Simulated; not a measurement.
GeSb (slab)

```yaml
crystal:
  lattice:
    - [4.04577, 0.00000, 0.00000]
    - [-2.02289, 3.50374, 0.00000]
    - [0.00000, 0.00000, 19.83420]
  atoms:
    - { symbol: Ge, position: [0.33333, 0.66667, 0.26138] }
    - { symbol: Ge, position: [0.66667, 0.33333, 0.22688] }
    - { symbol: Sb, position: [0.44444, 0.88889, 0.56388] }
    - { symbol: Sb, position: [0.77778, 0.55556, 0.48070] }
```

A point of a scan over the structure, not its minimum; PAW files of the earlier set (soft_1).

Method: DFT PBE+D3(BJ), scalar-relativistic, plane waves, PAW.

The density is the valence pseudo-density of a PAW calculation; it isn't the true density close to the nuclei.

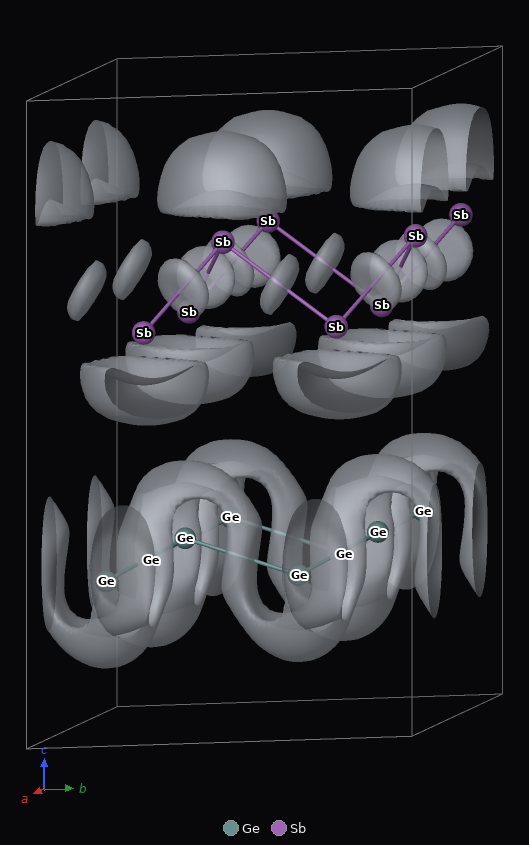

Figure 1. Isosurface of the ELF at 0.6 (grey), seen slightly off an axis. Only the valence region is drawn (cores and ρ < 0.01 e/Å³ removed). Sticks mark near contacts.

Q: What do the ELF domains correspond to?

A: The ELF exceeds this value in three regions between bonded Sb–Sb atoms (shared pairs), two lobes on Sb, pointing away from the bonds (lone pairs) and sheets that run through the cell in two directions, counted in one cell of 4 atoms. Counts are for one cell; the picture repeats the cell along the surface. Along the contacts the grid gives the following. Ge–Ge (2.43 Å): the ELF peaks at about 0.75 between the atoms. Sb–Sb (2.86 Å): the ELF peaks at about 0.70 between the atoms.

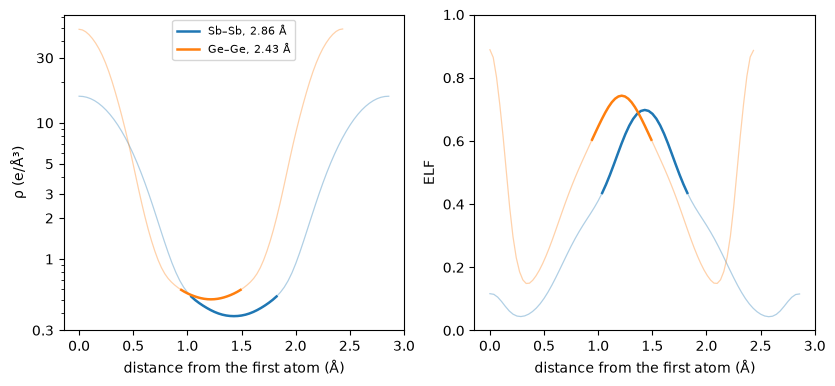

Figure 2. Valence charge density (pseudo) and ELF along straight lines between neighbouring atoms. Thin, pale parts lie inside the atomic spheres.

Q: What can be read from the curves?

A: Sb–Sb (2.86 Å): ρ at the midpoint is about 0.38 e/Å³; the ELF peaks at about 0.70 between the atoms.
Ge–Ge (2.43 Å): ρ at the midpoint is about 0.51 e/Å³; the ELF peaks at about 0.75 between the atoms.

Cost: the PBE+D3(BJ) single point behind this (4 atoms in its input) took 27 s of wall time on one thread of Arm Neoverse V2, with a peak memory of 0.51 GiB. Command: `dft run input.yaml --threads 1 --pin off --max-ram 3072MiB --backend cpu --events-out ev --progress --plain --runs-dir out`. The host was shared, and the program was a development build.
